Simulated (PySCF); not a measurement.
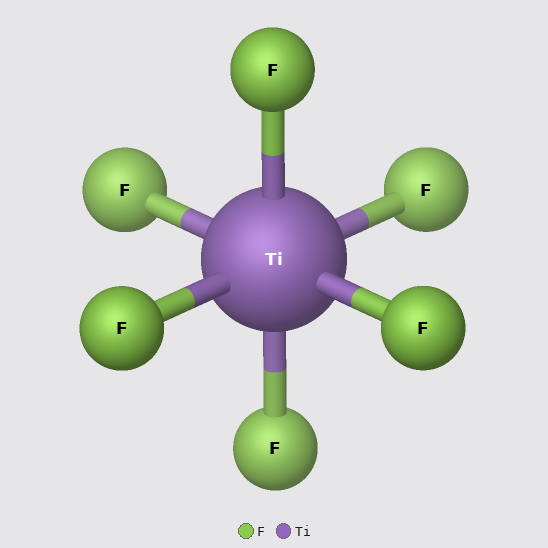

Ball-and-stick drawing of a structure.

State: charge −2, singlet. Computed geometry: GFN2-xTB optimisation. No frequency run is at hand to confirm it as a minimum.

Count the atoms of each element.

TiF₆²⁻, 7 atoms: 1 titanium and 6 fluorine.

Which point group does it belong to?

Oh.

Run time: the TDDFT CAM-B3LYP/def2-SVPD run behind this (7 atoms in its input) needed 27 s on one thread (processor not recorded).
